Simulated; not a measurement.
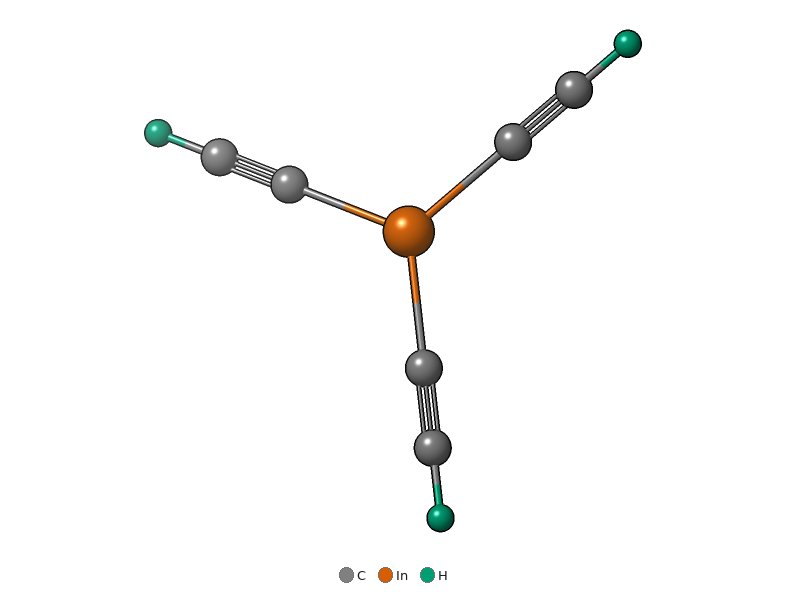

The structure as it stands in the input.

Input file:

```yaml
crystal:
  periodic: [false, false, false]
  atoms:
    - {symbol: C, position_ang: [-0.460965, -3.115775, 0.915370]}
    - {symbol: C, position_ang: [-0.291362, -1.968218, 0.577818]}
    - {symbol: In, position_ang: [-0.000118, 0.000313, -0.000514]}
    - {symbol: C, position_ang: [1.557573, 0.485081, -1.278386]}
    - {symbol: C, position_ang: [2.465834, 0.767348, -2.023357]}
    - {symbol: C, position_ang: [-1.266478, 1.483746, 0.699578]}
    - {symbol: C, position_ang: [-2.004814, 2.348309, 1.108214]}
    - {symbol: H, position_ang: [-0.610676, -4.128818, 1.213326]}
    - {symbol: H, position_ang: [3.267639, 1.016502, -2.680991]}
    - {symbol: H, position_ang: [-2.656621, 3.111503, 1.468952]}
basis:
  gaussian: {orbitals: def2-SVP}
hamiltonian: {xc: {name: PBE}}
md: {timestep: 0.5 fs, n_steps: 50, ensemble: nve, temperature: 1000, initial_velocities: maxwell_boltzmann, seed: 506}
```

It was started with:

```sh
dft run in.yaml --threads 2 --pin off --events-out ev --progress --plain --max-ram 32768MiB --backend cpu
```

What the program printed (its end):

```
mean field -11424.96112982 eV, -419.8595774040 hartree, gradient 1.4e-5 eV, S^2 0.000000; 1 other end points of the search recorded, 0 dependent functions left out
the calculation of the forces begins
reference -11424.96118039 eV, -419.8595792623 hartree; 30, 30 occupied and 95, 95 virtual orbitals, 1438 factors
md step    50: t =    25.00 fs  T =   688.6 K  F+E_penalty+E_count = -11424.96112982 eV  E_kin = 0.712071 eV  conserved = -11424.24905842 eV  (32 SCF iters)
Total energy: -11424.96118039 eV, -419.8595792623 hartree
Atom 0 at    -0.531979    -3.139295     0.733478 Å, force     0.186125     0.151397     0.297093 eV/Å
Atom 1 at    -0.217631    -1.919610     0.746217 Å, force    -0.477379    -2.138502    -0.359468 eV/Å
Atom 2 at     0.014207     0.056086     0.025456 Å, force     1.222943    -1.283191    -0.753479 eV/Å
Atom 3 at     1.536121     0.377401    -1.438537 Å, force     1.715761     0.536120    -0.843845 eV/Å
Atom 4 at     2.571972     0.608146    -2.119378 Å, force    -1.475702    -0.331315     1.037731 eV/Å
Atom 5 at    -1.352263     1.313147     0.779431 Å, force    -2.635566     3.550762     1.035024 eV/Å
Atom 6 at    -2.130998     2.261145     1.091683 Å, force     1.085492    -1.560439    -0.387384 eV/Å
Atom 7 at    -0.782418    -4.256348     0.804739 Å, force     0.411394     1.948987    -0.108858 eV/Å
Atom 8 at     3.489916     0.806421    -2.702486 Å, force    -0.681247    -0.159373     0.334938 eV/Å
Atom 9 at    -2.854549     3.048782     1.399534 Å, force     0.648179    -0.714446    -0.251752 eV/Å
Dipole moment:    -0.032953     0.174835    -0.046405 e Å
```

The run converged.

Time and hardware: the calculation behind this (10 atoms in its input) took 89 s of wall time on 2 threads of AMD EPYC 7R13. The host was shared, and the program was a development build.
